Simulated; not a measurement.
**ClGeH3O···H (doublet): density, localisation and related maps**

Input

```
crystal:
  periodic: [false, false, false]
  atoms:
    - { symbol: Ge, position_ang: [0.00662, -0.063168, -0.109609] }
    - { symbol: Cl, position_ang: [-0.11531, 0.031563, 2.096047] }
    - { symbol: H, position_ang: [1.47944, 0.093029, -0.533529] }
    - { symbol: O, position_ang: [-0.820261, 1.354893, -0.814363] }
    - { symbol: H, position_ang: [-1.775916, 1.38962, -0.618845] }
    - { symbol: H, position_ang: [-0.691307, -1.391134, -0.50833] }
    - { symbol: H, position_ang: [0.023134, -0.021703, 4.665029] }
magnetization:
  spin_polarized: true
  initial_magnetization: 1
basis:
  gaussian: { orbitals: def2-SVP }
hamiltonian:
  xc: pbe
  dispersion: d4
relax:
  f_tol: 0.03
  max_steps: 50
output:
  orbitals: {}
```

Command:

```sh
dft run input.yaml --threads 2 --pin off --max-ram 3072MiB --backend cpu --events-out ev --progress --plain --runs-dir out
```

The fields are those of the run's last geometry, not of the input's.

The calculation used UKS PBE-D4/def2-SVP.

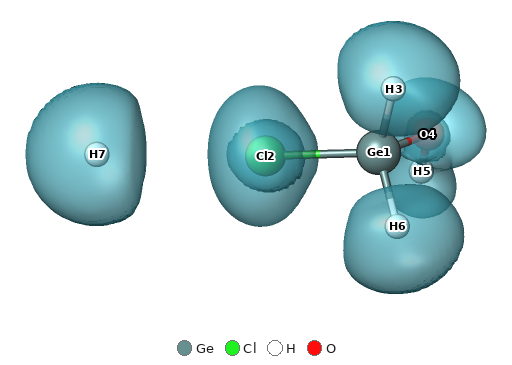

Figure 1. Isosurface of the ELF at 0.75 (cyan), seen from one side. Only the valence region is drawn (cores and ρ < 0.01 e/Å³ removed).

Describe the localisation domains.

Answer. The ELF exceeds this value in three regions around hydrogen nuclei, one region wrapped around Cl (its valence shell) and one joined region spread over several atoms (H, O), in which their bonds and any lone pairs are merged. Along the contacts the grid gives the following. Cl2···H7 (3.20 Å): the ELF dips to about 0 between them (a non-bonded, intermolecular contact). Ge–O (1.79 Å): the ELF peaks at about 0.85 in the valence shell of O, 0.6 Å from its nucleus, and is about 0.35 at the midpoint.

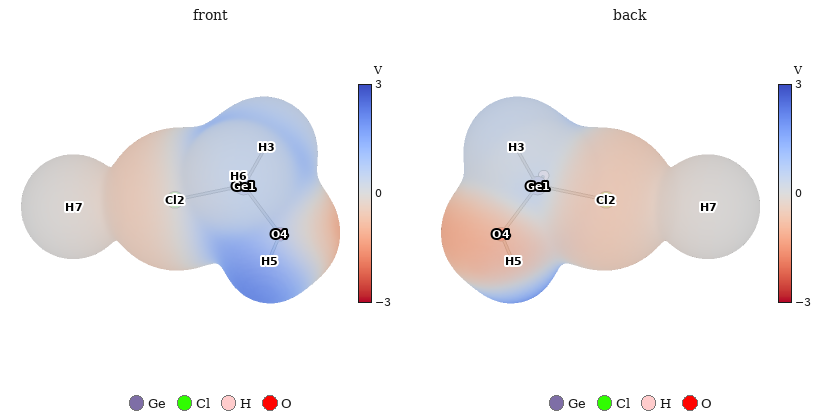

Figure 2. The electrostatic potential painted on the density surface at 0.001 e/bohr³, seen from the front and from behind; the colour scale runs from red (negative) to blue (positive).

Where is the surface potential most negative and most positive?

Answer. The most negative region (about −1.1 V) lies over O4, the most positive (about +2.0 V) over H5. O4 is a likely acceptor of a hydrogen bond.

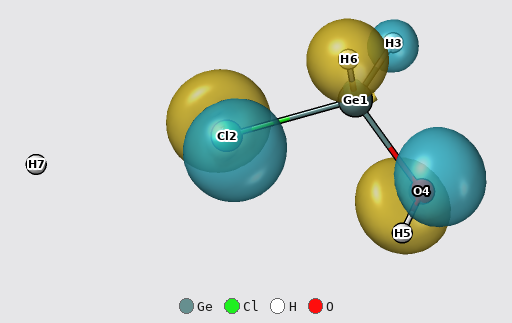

Figure 3. One frontier orbital at ±0.15 Å⁻³ᐟ² (yellow and cyan are the two phases), seen at a tilt.

Which orbital is it: HOMO (β) or LUMO (β)?

Answer. The HOMO (β), at −7.14 eV. Its weight (Hirshfeld) is mainly on O4 (about 45 %), Cl2 (about 30 %), Ge1 (about 10 %) and H6 (about 10 %); largely a combination of lone pairs on O4 and Cl2.

The PBE-D4/def2-SVP relaxation behind this (7 atoms in its input) took 17 s of wall time on 2 threads of Arm Neoverse V1, with a peak memory of 0.14 GiB. The host was shared with other jobs. The program was a development build.
